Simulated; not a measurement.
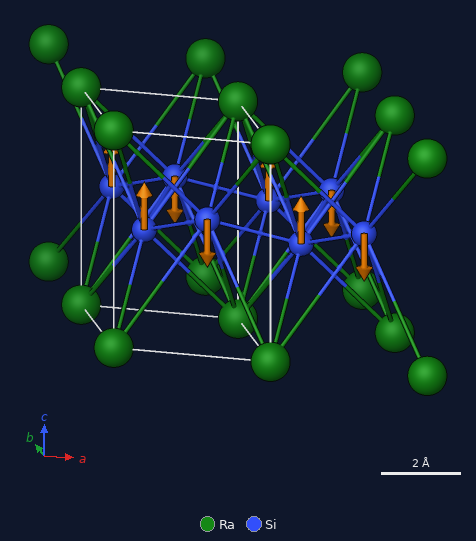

This is a relaxation of a crystal of RaSi₂ (built on the BaSi2-type type) (coarse preliminary run). The starting structure is drawn; orange arrows show the displacements (the part carried along by the change of the cell is left out), 30 times their true length.

The picture is a ball-and-stick view of the cell of the calculation, repeated 2 × 2 × 1 with one cell outlined, seen slightly off an axis.

Case: volume 29.588 Å^3/atom.

Computed with an electronic-structure code, DFT PBE, scalar-relativistic, plane waves, PAW.

Input file:
```yaml
crystal:
  lattice:
    - [4.2212299642, -1.0e-10, 0.0]
    - [-2.110614982, 3.6556923843, 0.0]
    - [0.0, 0.0, 5.7521600078]
  atoms:
    - { symbol: Ra, position: [0.0, 0.0, 0.0] }
    - { symbol: Si, position: [0.3333333333, 0.6666666667, 0.4335563137] }
    - { symbol: Si, position: [0.6666666667, 0.3333333333, 0.5664436863] }
basis:
  ecutwfc: 600
  ecutrho_ratio: 5
kpoints:
  mp_grid: { grid: [6, 6, 4] }
hamiltonian:
  xc: pbe
scf:
  occupations: { method: gaussian, width: 0.05 }
output:
  forces: true
  stress: true
  eigenvalues: true
relax:
  f_tol: 0.04
  max_steps: 40
  cell: { stress_tol: 0.4, fix: [volume] }
```

Command:
```bash
dft run input.yaml --threads 2 --pin off --max-ram 3072MiB --backend cpu --events-out ev --progress --plain --runs-dir out
```

Atoms of which element are displaced furthest, and by how much?

Answer. Silicon: up to 0.043 Å, against 0.000 Å for radium.

What did the optimiser do to the structure, and how much energy did it gain?

Answer. Over 2 accepted moves (3 points after the start) the energy falls by 1.3 meV per atom. The largest force component goes from 0.063 to 0.024 eV/Å. Pressure: −3.18 GPa at the start and −3.41 GPa at the end. At 1 point the geometry stayed and the basis and grid were re-selected for the new cell (energy shift of less than 0.05 meV per atom at most each time). The largest moves relative to the cell, 0.043 Å, are those of Si2 and Si3. Si2 goes along +c. Ra stays in place. The drawn cell changes at constant volume: a = b 4.221 → 4.259 Å (+0.9 %), c 5.752 → 5.652 Å (−1.7 %). Among the contacts that change: Ra1–Si2 4.069 → 4.003 Å, Ra1–Si2 (another image) 3.487 → 3.501 Å, Si2–Si3 2.554 → 2.547 Å. The space group stays P-3m1 (No. 164). The run took about 27 core-seconds on a shared host.
